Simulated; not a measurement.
# Calculations on C$_{3}$H$_{9}$BO$_{3}$

### Relaxation

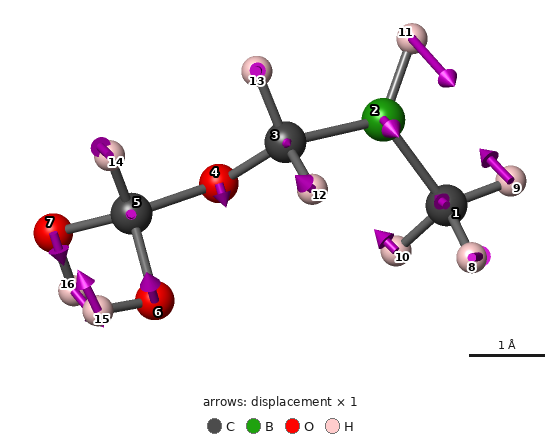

A relaxation of C$_{3}$H$_{9}$BO$_{3}$. The starting structure is drawn; purple arrows show the displacements, at their true length. The two geometries are superimposed by the best rigid fit.

A ball-and-stick model, seen at a tilt.

The run was meant to prepare an end point of a later path (torsion) calculation, from a guessed geometry; whether the relaxed structure still is that end point isn't judged here.

Computed with an electronic-structure code, RKS PBE0/STO-3G. Set-up: no spin polarisation; force threshold 0.015 eV/Å; at most 40 steps.

> What did the optimiser do to the structure, and how much energy did it gain?

Over 15 accepted moves (16 points after the start) the energy falls by 121.2 kJ/mol. Largest force component: 7.7 eV/Å at the start, 0.01 eV/Å at the end. The line search rejected the trial step at point 15 of the run, counted from 0. H11 moves most after the best rigid fit: 1.40 Å. By element the largest moves are H 1.40 Å, O 0.55 Å, B 0.48 Å, C 0.30 Å. Near-neighbour distances that change, for instance: C3–O4 1.310 → 1.465 Å, C5–O7 1.372 → 1.442 Å, C1–H8 1.160 → 1.102 Å, O6–H15 0.972 → 1.020 Å. Among the angles between lasting bonds that change: C5–O7–H16 106.7° → 101.2°, O4–C3–H12 115.6° → 110.8°, C3–B2–H11 121.1° → 116.7°. Among other motions, groups turn about B2–C3 by about 60°, C1–B2 by about 45°.

Limits of the set-up: STO-3G is a minimal basis, so the numbers are rough.

### Relaxation

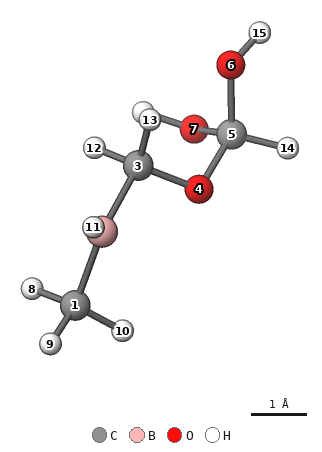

C3H9BO3, before the relaxation. A ball-and-stick model, seen from a free direction.

The run was meant to prepare an end point of a later path (torsion) calculation, from a guessed geometry; whether the relaxed structure still is that end point isn't judged here.

All numbers below come from an electronic-structure code, RKS PBE0/STO-3G.

Input
```yaml
crystal:
  periodic: [false, false, false]
  atoms:
    - { symbol: C, position_ang: [1.2129, -0.8282, 2.1753] }
    - { symbol: B, position_ang: [1.6425, -0.6745, 0.6534] }
    - { symbol: C, position_ang: [0.7767, 0.1768, -0.4114] }
    - { symbol: O, position_ang: [-0.4019, -0.3836, -0.5288] }
    - { symbol: C, position_ang: [-1.2796, 0.3984, -1.3879] }
    - { symbol: O, position_ang: [-0.55889, 0.78751, -2.56317] }
    - { symbol: O, position_ang: [-1.73988, 1.51272, -0.73407] }
    - { symbol: H, position_ang: [1.1486, 0.2472, 2.6052] }
    - { symbol: H, position_ang: [1.8878, -1.3843, 2.7814] }
    - { symbol: H, position_ang: [0.1643, -1.2563, 2.224] }
    - { symbol: H, position_ang: [2.6345, -1.2061, 0.3377] }
    - { symbol: H, position_ang: [0.7768, 1.2311, -0.0091] }
    - { symbol: H, position_ang: [1.3011, 0.1709, -1.3852] }
    - { symbol: H, position_ang: [-2.13056, -0.19244, -1.69329] }
    - { symbol: H, position_ang: [-1.22518, 1.17763, -3.15324] }
    - { symbol: H, position_ang: [-0.9336, 2.07961, -0.52585] }
basis:
  gaussian: { orbitals: STO-3G }
hamiltonian:
  xc: pbe0
relax:
  f_tol: 0.015
  max_steps: 40
```

Run as
```bash
dft run input.yaml --threads 1 --pin off --max-ram 2048MiB --backend cpu --events-out ev --progress --plain --runs-dir out
```

> Where does the relaxation end?

The energy falls by 1.336 eV in 21 accepted moves (23 points after the start). Largest force component: 7.5 eV/Å at the start, 0.011 eV/Å at the end. The line search rejected the trial steps at points 10, 21 of the run, counted from 0. The forces were under the threshold at step 18 (counted from 0), but the run went on from there. The atom that moves furthest after the best rigid fit is H11 (1.41 Å). By element the largest moves are H 1.41 Å, O 0.88 Å, B 0.53 Å, C 0.47 Å. Some distances before and after: C3–O4 1.310 → 1.468 Å, C5–O7 1.372 → 1.452 Å, C1–H8 1.160 → 1.102 Å, O6–H15 0.972 → 1.019 Å. Among the angles between lasting bonds that change: O4–C5–H14 110.4° → 104.7°, C5–O7–H16 106.7° → 101.8°, O6–C5–H14 108.2° → 113.1°. Among other motions, groups turn about B2–C3 by about 65°, C1–B2 by about 45°. The run took of the order of 2.1 core-minutes on a shared host.

Step by step:

| step | E − E(0), eV | largest force component, eV/Å | note |
| --- | --- | --- | --- |
| 0 | 0.0000 | 7.4848 |  |
| 1 | -1.0252 | 2.5298 |  |
| 2 | -1.1509 | 0.6911 |  |
| 3 | -1.1788 | 0.4946 |  |
| 4 | -1.2099 | 0.5182 |  |
| 5 | -1.2382 | 0.5683 |  |
| 6 | -1.2766 | 0.1899 |  |
| 7 | -1.2804 | 0.5901 |  |
| 8 | -1.3000 | 0.5569 |  |
| 9 | -1.3182 | 0.2519 |  |
| 10 | -1.3132 | 0.3799 | rejected |
| 11 | -1.3287 | 0.0688 |  |
| 12 | -1.3311 | 0.1238 |  |
| 13 | -1.3315 | 0.1635 |  |
| 14 | -1.3337 | 0.0506 |  |
| 15 | -1.3345 | 0.0279 |  |
| 16 | -1.3349 | 0.0174 |  |
| 17 | -1.3352 | 0.0292 |  |
| 18 | -1.3353 | 0.0131 |  |
| 19 | -1.3354 | 0.0105 |  |
| 20 | -1.3355 | 0.0177 |  |
| 21 | -1.3354 | 0.0423 | rejected |
| 22 | -1.3355 | 0.0107 |  |
| 23 | -1.3355 | 0.0106 |  |

Final geometry:

```xyz
16

C     1.1590   -1.2356    1.9504
B     1.7113   -0.2154    0.9048
C     0.7996    0.5044   -0.1605
O    -0.6117    0.1216   -0.0277
C    -1.3541    0.5530   -1.1981
O    -0.7245   -0.0530   -2.3670
O    -1.4875    1.9897   -1.3646
H     1.1697   -0.7513    2.9406
H     1.8056   -2.1187    2.0394
H     0.1315   -1.5528    1.7430
H     2.8544    0.0649    0.8986
H     0.9344    1.6051   -0.0527
H     1.1826    0.2573   -1.1754
H    -2.3998    0.1870   -1.0223
H    -1.3595    0.2395   -3.1088
H    -0.5356    2.2607   -1.6145
```

After the run, drawn alike:

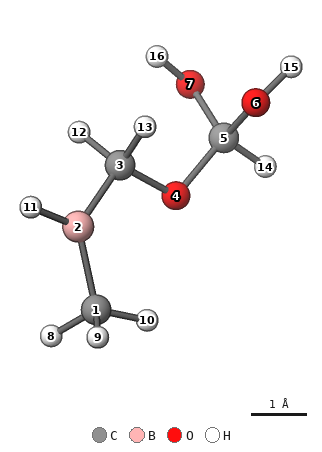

Limits of the set-up: STO-3G is a minimal basis, so the numbers are rough.

### Path

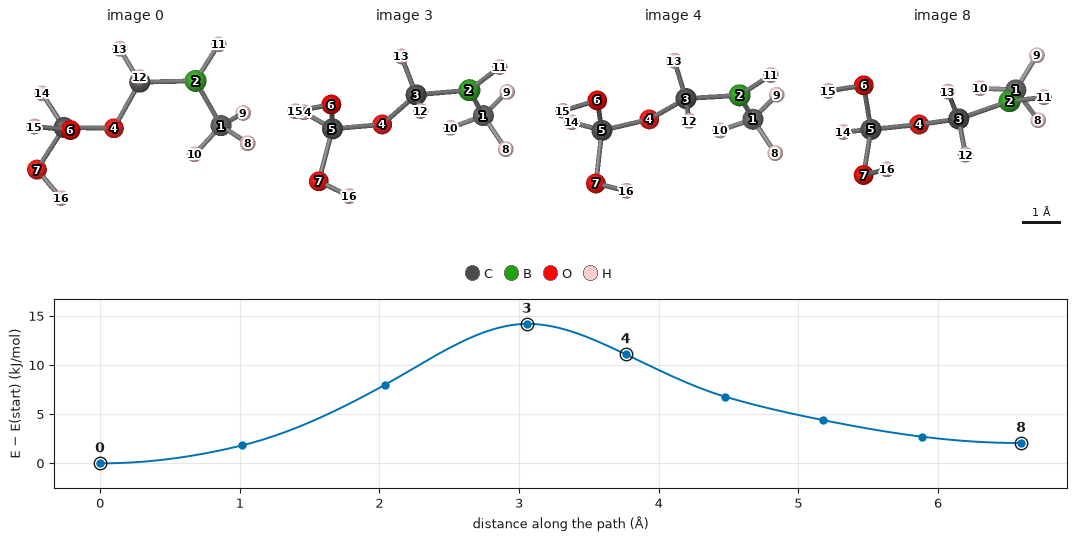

A search for the minimum-energy path of C$_{3}$H$_{9}$BO$_{3}$ by the nudged elastic band. Images are numbered from 0 (start) to 8 (end). A ball-and-stick model, seen from a free direction.

The calculation used an electronic-structure code, RKS PBE0/STO-3G. Run with 7 movable images; climbing image; force threshold 0.03 eV/Å; iteration limit 41; starting path through a guess of the saddle point.

### Describe the mechanism and the energy profile.

The motion is a rotation about the O4–C5 bond by about 120°. No bond forms or breaks between the ends. Among the angles between lasting bonds that change up to the highest image: C3–O4–C5 108.5° → 112.4°, O4–C5–O6 106.8° → 110.0°. Forward barrier 14.2 kJ/mol, backward barrier 12.1 kJ/mol, with image 3 at the top; the reaction energy is +2.1 kJ/mol. The band is converged.

Limits of the set-up: STO-3G is a minimal basis, so the numbers are rough.
